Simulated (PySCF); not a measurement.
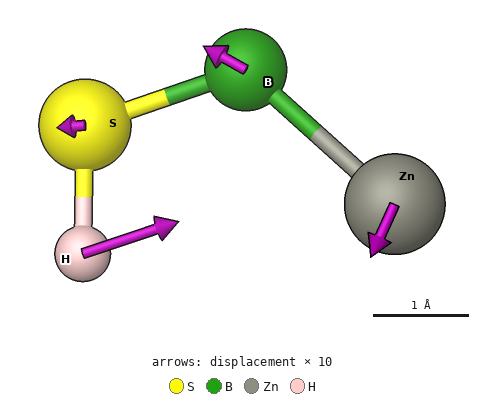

A relaxation of ZnBHS. The starting structure is drawn; purple arrows show the displacements, magnified 10 times. The two geometries are superimposed by the best rigid fit.

The picture is a ball-and-stick view, seen at a tilt.

Computed with PySCF 2.14.0, RKS PBE0-D4/def2-TZVP, density fitting. 

Question: Atoms of which element are displaced furthest, and by how much?

Answer: Hydrogen: up to 0.11 Å, against 0.06 Å for zinc.

Question: What happened in the run?

Answer: The atom that moves furthest after the best rigid fit is the H atom (0.11 Å). Largest moves by element: H 0.11 Å, Zn 0.06 Å, B 0.05 Å, S 0.03 Å. Among the contacts that change: B–Zn 2.195 → 2.267 Å, H–S 1.373 → 1.346 Å, B–S 1.808 → 1.803 Å. Among the angles between lasting bonds that change: B–S–H 108.0° → 103.2°, S–B–Zn 120.0° → 117.8°. The energy falls by 0.024 eV in 5 geometry steps. Cost: 29 s on 2 threads of AMD EPYC 7B13, with other jobs on the host.
